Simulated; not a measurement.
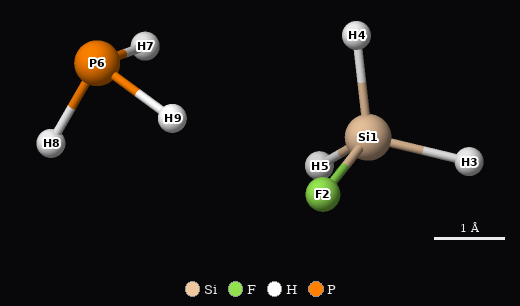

**Figure 1.** The starting structure (ball-and-stick view, seen at a tilt; atoms are numbered from 1 in the order of the input).

Nudged elastic band, with input and output: SiPH6F

- system: SiPH6F
- method: RKS PBE-D4/def2-SVP

It belongs to a series of runs on one base structure; here: band between the two ends. Figures and captions count atoms from 1; the log counts them from 0 in places.

**Input file**
```yaml
crystal:
  periodic: [false, false, false]
  atoms:
    - { symbol: Si, position_ang: [0.465461, -0.067294, -0.200081] }
    - { symbol: F, position_ang: [0.527206, 0.104999, 1.433586] }
    - { symbol: H, position_ang: [1.863773, 0.049993, -0.73204] }
    - { symbol: H, position_ang: [-0.398056, 1.02258, -0.764838] }
    - { symbol: H, position_ang: [-0.103291, -1.417186, -0.524734] }
    - { symbol: P, position_ang: [-3.255681, 0.174135, 1.619608] }
    - { symbol: H, position_ang: [-2.981625, -0.347432, 0.302901] }
    - { symbol: H, position_ang: [-3.302433, -1.147867, 2.191553] }
    - { symbol: H, position_ang: [-1.853953, 0.31597, 1.918146] }
basis:
  gaussian: { orbitals: def2-SVP }
hamiltonian:
  xc: pbe
  dispersion: d4
neb:
  order_check: false
  images: 5
  f_tol: 0.03
  max_iterations: 60
  final_atoms:
    - { symbol: Si, position_ang: [-0.42578893, -0.42580619, -0.27043264] }
    - { symbol: F, position_ang: [0.0455621, 1.53947148, 2.15127332] }
    - { symbol: H, position_ang: [0.77996496, -0.88808279, 0.48982496] }
    - { symbol: H, position_ang: [-0.22819308, 0.95602148, -0.81641884] }
    - { symbol: H, position_ang: [-0.70072919, -1.37838985, -1.40292582] }
    - { symbol: P, position_ang: [-2.160631, -0.33545875, 1.21670207] }
    - { symbol: H, position_ang: [-3.20730865, -0.17345276, 0.24795589] }
    - { symbol: H, position_ang: [-2.33285335, -1.75280755, 1.36484836] }
    - { symbol: H, position_ang: [-0.80862186, 1.14640293, 2.26327369] }
  initial_path:
    images:
      - { positions_ang: [[0.465461, -0.067294, -0.200081], [0.527206, 0.104999, 1.433586], [1.863773, 0.049993, -0.73204], [-0.398056, 1.02258, -0.764838], [-0.103291, -1.417186, -0.524734], [-3.255681, 0.174135, 1.619608], [-2.981625, -0.347432, 0.302901], [-3.302433, -1.147867, 2.191553], [-1.853953, 0.31597, 1.918146]] }
      - { positions_ang: [[0.31241565, -0.04943091, -0.13081429], [0.34805263, 0.06975767, 1.60492563], [1.70490315, 0.02319967, -0.64355888], [-0.48719497, 1.07540894, -0.67397371], [-0.29847756, -1.34531283, -0.50865694], [-2.95500691, 0.12091779, 1.33620773], [-3.02835488, -0.52117258, 0.19040198], [-3.00802464, -0.89949333, 2.16940812], [-1.62691146, 0.21402359, 1.90016136]] }
      - { positions_ang: [[0.1593703, -0.03156781, -0.06154757], [0.16889925, 0.03451633, 1.77626525], [1.54603329, -0.00359367, -0.55507777], [-0.57633395, 1.12823788, -0.58310943], [-0.49366413, -1.27343967, -0.49257987], [-2.65433282, 0.06770059, 1.05280746], [-3.07508476, -0.69491317, 0.07790296], [-2.71361627, -0.65111966, 2.14726325], [-1.39986992, 0.11207717, 1.88217672]] }
      - { positions_ang: [[0.00632496, -0.01370472, 0.00771914], [-0.01025412, -0.000725, 1.94760488], [1.38716344, -0.030387, -0.46659665], [-0.66547292, 1.18106681, -0.49224514], [-0.68885069, -1.2015665, -0.47650281], [-2.35365873, 0.01448338, 0.76940719], [-3.12181464, -0.86865375, -0.03459606], [-2.41920791, -0.40274598, 2.12511837], [-1.17282838, 0.01013076, 1.86419207]] }
      - { positions_ang: [[-0.13771301, -0.15107187, -0.08499812], [0.00835129, 0.51267383, 2.01549436], [1.18476394, -0.3162856, -0.14778945], [-0.51971297, 1.1060517, -0.60030304], [-0.69281019, -1.26050762, -0.78531048], [-2.28931615, -0.102164, 0.91850549], [-3.15031265, -0.63692009, 0.05958792], [-2.39042306, -0.85276651, 1.87169504], [-1.0514262, 0.38888815, 1.99721928]] }
      - { positions_ang: [[-0.28175097, -0.28843903, -0.17771538], [0.02695669, 1.02607266, 2.08338384], [0.98236445, -0.60218419, 0.17101775], [-0.37395303, 1.03103659, -0.70836094], [-0.69676969, -1.31944874, -1.09411815], [-2.22497358, -0.21881137, 1.06760378], [-3.17881065, -0.40518642, 0.1537719], [-2.3616382, -1.30278703, 1.6182717], [-0.93002403, 0.76764554, 2.13024649]] }
      - { positions_ang: [[-0.42578893, -0.42580619, -0.27043264], [0.0455621, 1.53947148, 2.15127332], [0.77996496, -0.88808279, 0.48982496], [-0.22819308, 0.95602148, -0.81641884], [-0.70072919, -1.37838985, -1.40292582], [-2.160631, -0.33545875, 1.21670207], [-3.20730865, -0.17345276, 0.24795589], [-2.33285335, -1.75280755, 1.36484836], [-0.80862186, 1.14640293, 2.26327369]] }
```

Run as:
```bash
dft run input.yaml --threads 1 --pin off --max-ram 2048MiB --backend cpu --events-out ev --progress --plain --runs-dir out
```

**Log**
```
Engine: dft, aarch64-unknown-linux-gnu
Functional definition: PBE
  parameter kappa = 0.804
  parameter beta = 0.06672455060314922
  exchange = pbe_x(kappa = kappa, mu = beta*pi^2/3)
  correlation = pbe_c(beta = beta)
899 factors; their error is unknown
mean field evaluation 1: about -19960.7465 eV, gradient 3.1e1 eV
mean field evaluation 2: about -19957.1903 eV, gradient 5.9e1 eV
mean field evaluation 4: about -19962.6394 eV, gradient 1.3e0 eV
mean field evaluation 8: about -19962.6469 eV, gradient 9.5e-3 eV
mean field evaluation 16: about -19962.5990 eV, gradient 4.5e-5 eV
mean field -19962.59897119 eV, -733.6119810555 hartree, gradient 4.5e-5 eV, S^2 0.000000; 0 other end points of the search recorded, 0 dependent functions left out
the calculation of the forces begins
reference -19962.59900551 eV, -733.6119823170 hartree; 22, 22 occupied and 58, 58 virtual orbitals, 899 factors
899 factors; their error is unknown
mean field -19961.78549018 eV, -733.5820861801 hartree, gradient 5.0e-5 eV, S^2 0.000000; 0 other end points of the search recorded, 0 dependent functions left out
[... from here on the field's lines of each further geometry are left out, up to the last ...]
NEB iter   1: max|band force component| = 6.806e0 eV/Å  barrier→ = 4.4295 eV  barrier← = 3.6470 eV  Δτ_max = 0.2000 Å  (167 SCF iters)
NEB iter   2: max|band force component| = 2.757e0 eV/Å  barrier→ = 3.3053 eV  barrier← = 2.5228 eV  Δτ_max = 0.2000 Å  (149 SCF iters)
NEB iter   3: max|band force component| = 1.199e0 eV/Å  barrier→ = 2.6720 eV  barrier← = 1.8895 eV  Δτ_max = 0.2000 Å  (149 SCF iters)
NEB iter   4: max|band force component| = 1.029e0 eV/Å  barrier→ = 2.4685 eV  barrier← = 1.6860 eV  Δτ_max = 0.2000 Å  (145 SCF iters)
NEB iter   5: max|band force component| = 7.464e-1 eV/Å  barrier→ = 2.2224 eV  barrier← = 1.4400 eV  Δτ_max = 0.1930 Å  (140 SCF iters)
NEB iter   6: max|band force component| = 5.984e-1 eV/Å  barrier→ = 2.1865 eV  barrier← = 1.4040 eV  CI = image 3  Δτ_max = 0.2000 Å  (136 SCF iters)
NEB iter   7: max|band force component| = 6.685e-1 eV/Å  barrier→ = 2.3836 eV  barrier← = 1.6011 eV  CI = image 3  Δτ_max = 0.1401 Å  (136 SCF iters)
NEB iter   8: max|band force component| = 2.909e-1 eV/Å  barrier→ = 2.3527 eV  barrier← = 1.5702 eV  CI = image 3  Δτ_max = 0.0415 Å  (133 SCF iters)
NEB iter   9: max|band force component| = 1.151e-1 eV/Å  barrier→ = 2.3439 eV  barrier← = 1.5614 eV  CI = image 3  Δτ_max = 0.1109 Å  (134 SCF iters)
NEB iter  10: max|band force component| = 2.014e-1 eV/Å  barrier→ = 2.3294 eV  barrier← = 1.5470 eV  CI = image 3  Δτ_max = 0.0553 Å  (131 SCF iters)
NEB iter  11: max|band force component| = 2.205e-1 eV/Å  barrier→ = 2.3197 eV  barrier← = 1.5372 eV  CI = image 3  Δτ_max = 0.0276 Å  (131 SCF iters)
NEB iter  12: max|band force component| = 2.395e-1 eV/Å  barrier→ = 2.3132 eV  barrier← = 1.5308 eV  CI = image 3  Δτ_max = 0.0552 Å  (136 SCF iters)
NEB iter  13: max|band force component| = 2.600e-1 eV/Å  barrier→ = 2.2992 eV  barrier← = 1.5168 eV  CI = image 3  Δτ_max = 0.1104 Å  (132 SCF iters)
NEB iter  14: max|band force component| = 2.918e-1 eV/Å  barrier→ = 2.2669 eV  barrier← = 1.4844 eV  CI = image 3  Δτ_max = 0.1976 Å  (132 SCF iters)
NEB iter  15: max|band force component| = 3.340e-1 eV/Å  barrier→ = 2.2063 eV  barrier← = 1.4238 eV  CI = image 3  Δτ_max = 0.1994 Å  (132 SCF iters)
NEB iter  16: max|band force component| = 3.022e-1 eV/Å  barrier→ = 2.1528 eV  barrier← = 1.3703 eV  CI = image 3  Δτ_max = 0.1976 Å  (132 SCF iters)
NEB iter  17: max|band force component| = 2.119e-1 eV/Å  barrier→ = 2.1199 eV  barrier← = 1.3375 eV  CI = image 3  Δτ_max = 0.1910 Å  (131 SCF iters)
NEB iter  18: max|band force component| = 2.600e-1 eV/Å  barrier→ = 2.1043 eV  barrier← = 1.3218 eV  CI = image 3  Δτ_max = 0.0865 Å  (141 SCF iters)
NEB iter  19: max|band force component| = 1.988e-1 eV/Å  barrier→ = 2.1054 eV  barrier← = 1.3229 eV  CI = image 3  Δτ_max = 0.0770 Å  (132 SCF iters)
NEB iter  20: max|band force component| = 1.214e-1 eV/Å  barrier→ = 2.0950 eV  barrier← = 1.3125 eV  CI = image 3  Δτ_max = 0.0730 Å  (133 SCF iters)
NEB iter  21: max|band force component| = 1.434e-1 eV/Å  barrier→ = 2.0897 eV  barrier← = 1.3072 eV  CI = image 3  Δτ_max = 0.0366 Å  (135 SCF iters)
NEB iter  22: max|band force component| = 1.019e-1 eV/Å  barrier→ = 2.0860 eV  barrier← = 1.3036 eV  CI = image 3  Δτ_max = 0.0367 Å  (135 SCF iters)
NEB iter  23: max|band force component| = 6.846e-2 eV/Å  barrier→ = 2.0827 eV  barrier← = 1.3002 eV  CI = image 3  Δτ_max = 0.0367 Å  (134 SCF iters)
NEB iter  24: max|band force component| = 4.817e-2 eV/Å  barrier→ = 2.0805 eV  barrier← = 1.2980 eV  CI = image 3  Δτ_max = 0.0366 Å  (135 SCF iters)
NEB iter  25: max|band force component| = 4.293e-2 eV/Å  barrier→ = 2.0791 eV  barrier← = 1.2966 eV  CI = image 3  Δτ_max = 0.0368 Å  (134 SCF iters)
NEB iter  26: max|band force component| = 3.013e-2 eV/Å  barrier→ = 2.0777 eV  barrier← = 1.2952 eV  CI = image 3  Δτ_max = 0.0367 Å  (134 SCF iters)
NEB iter  27: max|band force component| = 2.930e-2 eV/Å  barrier→ = 2.0771 eV  barrier← = 1.2946 eV  CI = image 3  Δτ_max = 0.0230 Å  (135 SCF iters)
NEB iter  28: max|band force component| = 4.297e-2 eV/Å  barrier→ = 2.0768 eV  barrier← = 1.2943 eV  CI = image 3  Δτ_max = 0.0239 Å  (28 SCF iters)
the calculation of the forces begins
reference -19961.68422104 eV, -733.5783646077 hartree; 22, 22 occupied and 58, 58 virtual orbitals, 899 factors
899 factors; their error is unknown
mean field evaluation 1152: about -19958.9791 eV, gradient 2.7e1 eV
mean field -19960.48231185 eV, -733.5341952595 hartree, gradient 1.1e-5 eV, S^2 0.000000; 1 other end points of the search recorded, 0 dependent functions left out
the calculation of the forces begins
reference -19960.48234211 eV, -733.5341963716 hartree; 22, 22 occupied and 58, 58 virtual orbitals, 899 factors
NEB iter  29: max|band force component| = 2.423e-2 eV/Å  barrier→ = 2.0767 eV  barrier← = 1.2942 eV  CI = image 3  Δτ_max = 0.0000 Å  (264 SCF iters)
```

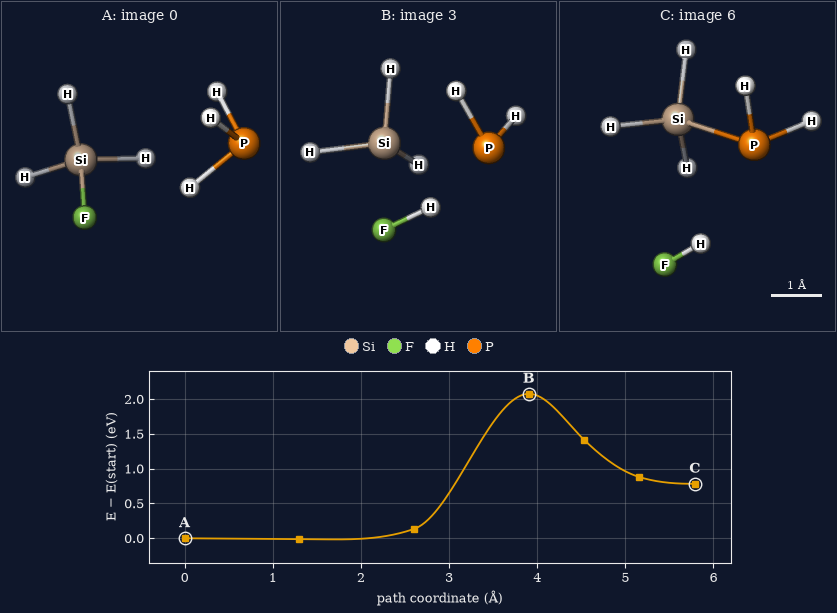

**Figure 2.** Images of the last band (counted from 0; ball-and-stick, seen at an oblique angle) above the energy along the path; the line is a cubic interpolation that uses the forces. The highest image is number 3, 2.077 eV above the start and 1.294 eV above the end (the climbing image); the end lies 0.782 eV above the start. The path is 5.79 Å long. The band converged in 29 iterations.

```
Total energy: -19960.64873549 eV, -733.5403112156 hartree
Atom 0 at    -0.222108    -0.170014     0.030840 Å, force     0.003407     0.012661    -0.001107 eV/Å
Atom 1 at     0.103613     0.835940     1.681056 Å, force     0.010981    -0.000271     0.000345 eV/Å
Atom 2 at     1.237130    -0.523412     0.126360 Å, force    -0.000064    -0.000015     0.001984 eV/Å
Atom 3 at    -0.475753     1.006421    -0.859280 Å, force     0.001531     0.000078    -0.001510 eV/Å
Atom 4 at    -0.798422    -1.399896    -0.633348 Å, force    -0.007552    -0.001795     0.003205 eV/Å
Atom 5 at    -2.527934    -0.145709     1.501500 Å, force     0.008386    -0.009008     0.004389 eV/Å
Atom 6 at    -2.981645     0.057736     0.158833 Å, force     0.006209    -0.000020    -0.001519 eV/Å
Atom 7 at    -2.370833    -1.566778     1.431164 Å, force    -0.007160     0.000911     0.002352 eV/Å
Atom 8 at    -1.002646     0.593609     1.806975 Å, force    -0.015740    -0.002541    -0.008139 eV/Å
Dipole moment:    -0.092325    -0.110351    -0.110157 e Å
this run last wrote the band of iteration 29 to [file]; this run last wrote the band within `neb.f_tol` of iteration 27 to [file]
```

**The last band as extended XYZ (Å, eV, eV/Å)**
```
9
Properties=species:S:1:pos:R:3:forces:R:3 image=0 energy=-19962.72540
Si    0.4655   -0.0673   -0.2001    0.0013   0.0000  -0.0008
F     0.5272    0.1050    1.4336    0.0004   0.0023   0.0008
H     1.8638    0.0500   -0.7320   -0.0014  -0.0018   0.0005
H    -0.3981    1.0226   -0.7648   -0.0007  -0.0023  -0.0010
H    -0.1033   -1.4172   -0.5247   -0.0010  -0.0003   0.0015
P    -3.2557    0.1741    1.6196   -0.0005  -0.0010   0.0012
H    -2.9816   -0.3474    0.3029   -0.0008   0.0045   0.0001
H    -3.3024   -1.1479    2.1916    0.0045  -0.0027  -0.0044
H    -1.8540    0.3160    1.9181   -0.0018   0.0013   0.0022
9
Properties=species:S:1:pos:R:3:forces:R:3 image=1 energy=-19962.73556
Si    0.4342   -0.1399   -0.1232   -0.0018  -0.0017  -0.0002
F     0.4764    0.4495    1.4108   -0.0007   0.0035   0.0012
H     1.8194   -0.0444   -0.6932   -0.0028  -0.0028   0.0039
H    -0.5167    0.6891   -0.9354    0.0002   0.0002  -0.0008
H    -0.0120   -1.5718   -0.0790   -0.0051   0.0010  -0.0005
P    -3.2618    0.0099    1.7611    0.0022  -0.0020   0.0012
H    -3.1355    0.3462    0.3649    0.0002   0.0016  -0.0003
H    -2.9604   -1.3776    1.5134    0.0073  -0.0015  -0.0036
H    -1.8822    0.3269    2.0246    0.0006   0.0018  -0.0010
9
Properties=species:S:1:pos:R:3:forces:R:3 image=2 energy=-19962.59084
Si    0.1889   -0.0814   -0.0521    0.1792   0.0379  -0.0502
F     0.2543    0.5752    1.4637    0.0849  -0.1343  -0.0700
H     1.6039   -0.4621   -0.3267    0.1584   0.0256  -0.2077
H    -0.3446    0.9694   -0.9790    0.0624   0.0032  -0.0363
H    -0.6583   -1.3160   -0.1668    0.0522   0.0551   0.1793
P    -2.9901   -0.1159    1.6656   -0.2083   0.0047   0.0775
H    -2.9697    0.0669    0.2343    0.0036   0.0247   0.0403
H    -2.4295   -1.4405    1.5585   -0.0350   0.0499   0.0345
H    -1.6934    0.4923    1.8468   -0.2974  -0.0668   0.0326
9
Properties=species:S:1:pos:R:3:forces:R:3 image=3 energy=-19960.64870
Si   -0.2221   -0.1700    0.0308    0.0034   0.0127  -0.0011
F     0.1036    0.8359    1.6811    0.0110  -0.0003   0.0003
H     1.2371   -0.5234    0.1264   -0.0001   0.0000   0.0020
H    -0.4758    1.0064   -0.8593    0.0015   0.0001  -0.0015
H    -0.7984   -1.3999   -0.6333   -0.0076  -0.0018   0.0032
P    -2.5279   -0.1457    1.5015    0.0084  -0.0090   0.0044
H    -2.9816    0.0577    0.1588    0.0062   0.0000  -0.0015
H    -2.3708   -1.5668    1.4312   -0.0072   0.0009   0.0024
H    -1.0026    0.5936    1.8070   -0.0157  -0.0025  -0.0081
9
Properties=species:S:1:pos:R:3:forces:R:3 image=4 energy=-19961.31026
Si   -0.3547   -0.2400   -0.0529   -0.2825  -0.2430  -0.1882
F     0.0975    1.0048    1.9232    0.0286   0.3867   0.3935
H     1.1010   -0.4985    0.2552   -0.2993  -0.0730   0.2379
H    -0.4900    1.0471   -0.8157   -0.0179  -0.0526  -0.0118
H    -0.7581   -1.3987   -0.9071    0.0136  -0.1050  -0.4593
P    -2.3262   -0.2630    1.3407    0.4240  -0.0856  -0.2887
H    -3.0585   -0.0075    0.1396   -0.1595  -0.0856  -0.0119
H    -2.4135   -1.6867    1.3458   -0.1178  -0.1282  -0.0362
H    -0.8362    0.7305    2.0154    0.4106   0.3862   0.3646
9
Properties=species:S:1:pos:R:3:forces:R:3 image=5 energy=-19961.84574
Si   -0.4066   -0.3333   -0.1893   -0.0442  -0.0822  -0.1078
F     0.0900    1.2595    2.1125    0.0275   0.1617   0.1205
H     0.9347   -0.5700    0.4339   -0.1254  -0.0748   0.0998
H    -0.4525    1.0142   -0.8488    0.0178  -0.0289  -0.0241
H    -0.6606   -1.4165   -1.1942    0.0335  -0.0147  -0.2051
P    -2.2076   -0.3369    1.2454    0.0917  -0.0279  -0.0533
H    -3.1294   -0.0856    0.1733   -0.0541  -0.0278   0.0527
H    -2.4148   -1.7542    1.3018   -0.0051  -0.0325  -0.0184
H    -0.7917    0.9106    2.2096    0.0583   0.1272   0.1358
9
Properties=species:S:1:pos:R:3:forces:R:3 image=6 energy=-19961.94293
Si   -0.4258   -0.4258   -0.2704   -0.0042  -0.0067   0.0129
F     0.0456    1.5395    2.1513    0.0237   0.0121  -0.0009
H     0.7800   -0.8881    0.4898    0.0097   0.0023  -0.0060
H    -0.2282    0.9560   -0.8164   -0.0014  -0.0027   0.0049
H    -0.7007   -1.3784   -1.4029   -0.0009   0.0011  -0.0004
P    -2.1606   -0.3355    1.2167    0.0104   0.0173  -0.0015
H    -3.2073   -0.1735    0.2480   -0.0186   0.0036  -0.0104
H    -2.3329   -1.7528    1.3648    0.0004  -0.0191   0.0000
H    -0.8086    1.1464    2.2633   -0.0191  -0.0079   0.0015
```

**Key numbers**

```tsv
quantity	value
outcome	converged
highest image above the start	2.077 eV
highest image above the end	1.294 eV
hardware	1 thread of Arm Neoverse V2, 24 GiB of memory available, shared host
wall time	4.5 min
peak memory	0.14 GiB
```

**Notes**

Whether the highest image is a saddle point, and of what order, was not checked.
